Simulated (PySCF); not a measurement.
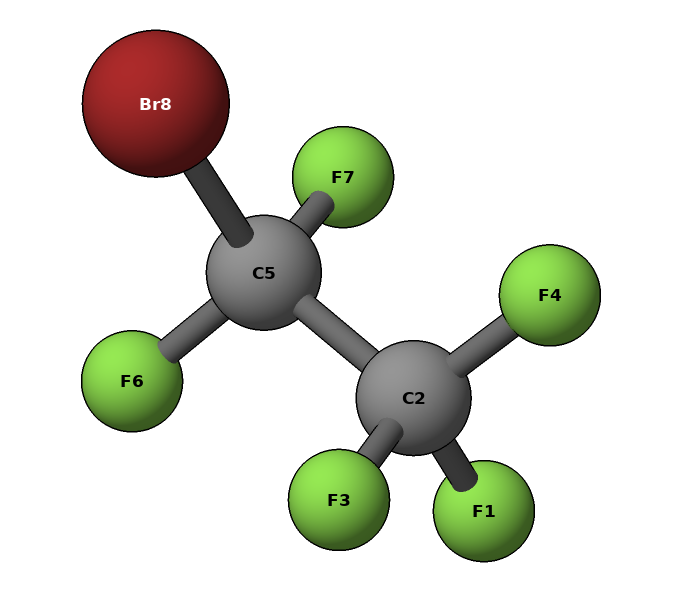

The questions are on isotropic NMR shieldings of the F atoms. The computed structure is the end point of a PBE0-D3(BJ)/def2-TZVP optimisation. No frequency run is at hand to confirm it as a minimum. Method: GIAO WP04/pcSseg-2 NMR shielding, non-relativistic, IEF-PCM chloroform (PySCF 2.14.0).

Give the isotropic NMR shieldings of the F atoms atom by atom.

```
atom  σ (ppm)
  F1    270.3
  F3    264.3
  F4    264.1
  F6    249.7
  F7    249.8
```

Run time: the WP04/pcSseg-2 NMR shielding run behind this (8 atoms in its input) needed 48 s of wall time on one thread of Arm Neoverse V1, with a peak memory of 1.5 GiB. The host was shared, so the time is rough.
